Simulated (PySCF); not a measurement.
# NMR shielding calculation of CH4GaO (charge +1)

The run: NMR shielding calculation of CH4GaO, charge +1. Method and program: GIAO PBE0/pcSseg-2 NMR shielding, non-relativistic, gas phase (PySCF 2.14.0).

The geometry comes from this level: PBE0-D3(BJ)/def2-TZVPD. Figures and captions count atoms from 1; the log counts them from 0 in places.

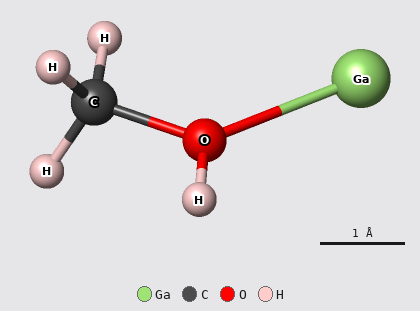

**Figure 1.** The structure (ball-and-stick view, seen at a tilt). Sticks mark near contacts. Bond lengths as drawn: C–H 1.09 Å, C–O 1.45 Å, Ga–O 2.15 Å and H–O 0.97 Å.

The input:
```
{"job": {"kind": "nmr", "xc": "PBE0", "basis": "pcSseg-2", "pop": true}, "charge": 1, "multiplicity": 1, "parts": [{"atoms": "0-0", "charge": 1, "multiplicity": 1}, {"atoms": "1-6", "charge": 0, "multiplicity": 1}]}
Ga     0.802796     0.479823    -1.080139
C      0.995467     3.453089     0.201172
O      1.502461     2.092513     0.152537
H      1.768495     4.142119    -0.134638
H      0.673171     3.684315     1.214864
H      0.142225     3.500812    -0.473270
H      2.243328     1.993102     0.764356
```

The first line tells a small driver script what to run in PySCF; the rest is the geometry in Å.

Machine: 1 CPU thread, shared host.

Command:
```bash
OMP_NUM_THREADS=1 python <driver script> task.json out
```

The program's output:
```
coarse grid: 27664 points
cycle   1  E = -2039.9641057327  dE = -2.834e-01  |g| = 1.124e+00  |ddm| = 1.601e+00
cycle   2  E = -2039.8470034144  dE =  1.171e-01  |g| = 1.533e+00  |ddm| = 9.769e-01
cycle   3  E = -2040.0551234694  dE = -2.081e-01  |g| = 1.413e-01  |ddm| = 5.142e-01
cycle   4  E = -2040.0575251764  dE = -2.402e-03  |g| = 9.388e-02  |ddm| = 9.289e-02
cycle   5  E = -2040.0586887261  dE = -1.164e-03  |g| = 4.978e-03  |ddm| = 3.291e-02
cycle   6  E = -2040.0586929408  dE = -4.215e-06  |g| = 8.691e-04  |ddm| = 3.539e-03
final grid: 57200 points
cycle   7  E = -2040.0586896093  dE = -7.771e-08  |g| = 8.707e-04  |ddm| = 1.540e-03
cycle   8  E = -2040.0586894489  dE =  1.604e-07  |g| = 1.357e-03  |ddm| = 9.687e-04
cycle   9  E = -2040.0586897515  dE = -3.027e-07  |g| = 9.924e-05  |ddm| = 5.490e-04
cycle  10  E = -2040.0586897535  dE = -1.924e-09  |g| = 1.778e-05  |ddm| = 6.773e-05
cycle  11  E = -2040.0586897535  dE = -7.230e-11  |g| = 4.656e-06  |ddm| = 1.054e-05
converged SCF energy = -2040.0586897535

GIAO shielding tensors (ppm)
atom      isotropic    diamagn.    paramagn.     s11        s22        s33       span
  0 Ga    2372.214    2637.031    -264.817   2212.878   2287.615   2616.150    403.272
  1 C      128.445     234.591    -106.146     88.495    111.703    185.138     96.643
  2 O      255.543     393.168    -137.625    169.735    244.253    352.642    182.907
  3 H       27.433      23.953       3.480     23.413     25.227     33.658     10.245
  4 H       27.416      26.125       1.290     23.419     25.198     33.630     10.210
  5 H       27.426      27.896      -0.470     23.944     25.832     32.503      8.559
  6 H       27.802      31.005      -3.204     19.070     24.586     39.749     20.678

== part 1 alone, relaxed ==
coarse grid: 7416 points
cycle   1  E = -1924.3106724920  dE = -3.704e-01  |g| = 1.024e+00  |ddm| = 5.892e-01
cycle   2  E = -1924.2722777446  dE =  3.839e-02  |g| = 1.317e+00  |ddm| = 9.899e-01
cycle   3  E = -1924.3705538095  dE = -9.828e-02  |g| = 5.334e-02  |ddm| = 3.395e-01
cycle   4  E = -1924.3706784368  dE = -1.246e-04  |g| = 9.189e-03  |ddm| = 1.223e-02
cycle   5  E = -1924.3706833679  dE = -4.931e-06  |g| = 2.364e-04  |ddm| = 3.679e-03
final grid: 13296 points
cycle   6  E = -1924.3706887796  dE =  8.065e-10  |g| = 3.866e-04  |ddm| = 1.953e-04
cycle   7  E = -1924.3706887696  dE =  1.002e-08  |g| = 5.795e-04  |ddm| = 2.569e-04
cycle   8  E = -1924.3706887885  dE = -1.891e-08  |g| = 8.095e-06  |ddm| = 1.371e-04
cycle   9  E = -1924.3706887885  dE = -4.320e-12  |g| = 4.110e-07  |ddm| = 2.496e-06
converged SCF energy = -1924.3706887885

GIAO shielding tensors (ppm)
atom      isotropic    diamagn.    paramagn.     s11        s22        s33       span
  0 Ga    2633.108    2633.108      -0.000   2633.108   2633.108   2633.108      0.000

== part 2 alone, relaxed ==
coarse grid: 4656 points
cycle   1  E = -115.5793940299  dE =  6.435e-02  |g| = 5.914e-01  |ddm| = 1.405e+00
cycle   2  E = -115.5018795932  dE =  7.751e-02  |g| = 8.863e-01  |ddm| = 7.495e-01
cycle   3  E = -115.6425696898  dE = -1.407e-01  |g| = 4.869e-02  |ddm| = 4.664e-01
cycle   4  E = -115.6429416770  dE = -3.720e-04  |g| = 1.791e-02  |ddm| = 2.600e-02
cycle   5  E = -115.6430105825  dE = -6.891e-05  |g| = 4.954e-03  |ddm| = 1.180e-02
cycle   6  E = -115.6430156860  dE = -5.103e-06  |g| = 3.204e-04  |ddm| = 2.483e-03
final grid: 43904 points
cycle   7  E = -115.6399374508  dE = -4.424e-05  |g| = 6.467e-03  |ddm| = 1.600e-02
cycle   8  E = -115.6399321619  dE =  5.289e-06  |g| = 8.459e-03  |ddm| = 6.141e-03
cycle   9  E = -115.6399455930  dE = -1.343e-05  |g| = 7.999e-04  |ddm| = 3.552e-03
cycle  10  E = -115.6399457088  dE = -1.157e-07  |g| = 1.874e-04  |ddm| = 4.888e-04
cycle  11  E = -115.6399457157  dE = -6.963e-09  |g| = 1.828e-05  |ddm| = 9.900e-05
cycle  12  E = -115.6399457158  dE = -5.099e-11  |g| = 2.045e-06  |ddm| = 1.082e-05
converged SCF energy = -115.6399457158

GIAO shielding tensors (ppm)
atom      isotropic    diamagn.    paramagn.     s11        s22        s33       span
  0 C      130.963     238.510    -107.547    100.489    108.542    183.859     83.370
  1 O      329.463     382.670     -53.207    287.519    304.933    395.937    108.418
  2 H       27.917      29.390      -1.473     24.150     26.087     33.513      9.364
  3 H       27.904      29.280      -1.375     24.089     26.107     33.517      9.428
  4 H       28.049      28.679      -0.630     25.039     26.075     33.032      7.992
  5 H       31.814      31.293       0.521     22.342     28.629     44.470     22.128
```

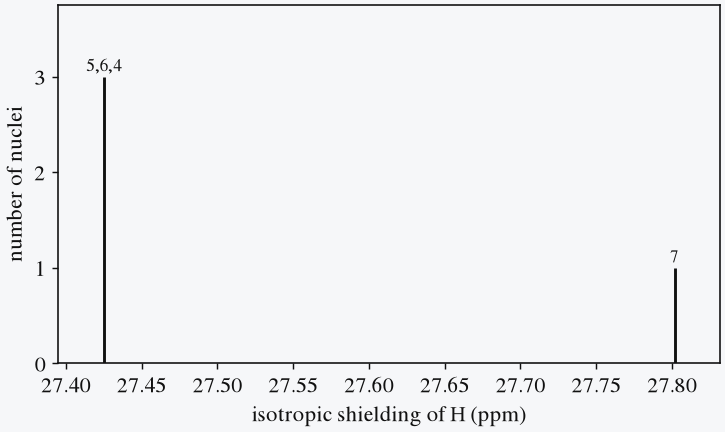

**Figure 2.** Isotropic shieldings of the hydrogen nuclei in this fixed geometry, labelled by atom number; shielding grows to the right, so chemical shift grows to the left. The least shielded is H5 (27.4 ppm), the most shielded H7 (27.8 ppm).

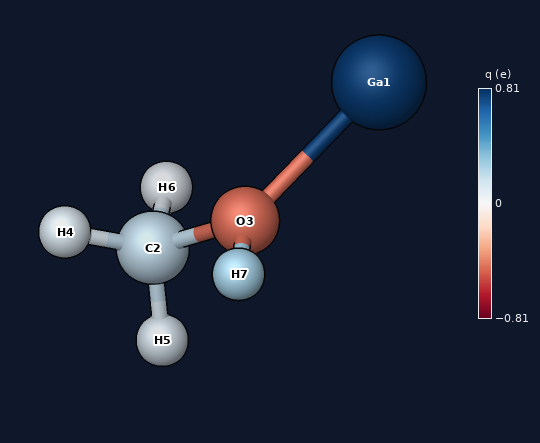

**Figure 3.** Mulliken charges, as the colour of each atom (ball-and-stick view, seen at a tilt; atoms are numbered from 1 in the order of the input; Mulliken charges depend strongly on the basis). By element: Ga +0.77, C +0.18, O −0.45 and H +0.04 to +0.28 e.

Summary:

| quantity | value |
| --- | --- |
| outcome | converged |
| total energy | −2040.058690 hartree |
| HOMO | −13.98 eV |
| LUMO | −6.90 eV |
| isotropic shielding, Ga | 2372.2 ppm |
| isotropic shielding, C | 128.4 ppm |
| isotropic shielding, O | 255.5 ppm |
| isotropic shielding, H | 27.4 to 27.8 ppm |
| wall time | 34 s |
| peak memory | 0.73 GiB |

Remarks:

Spin–orbit coupling is left out, which matters for the heavy atoms.

Hardware: one thread of Arm Neoverse N1. The machine was shared with other jobs.
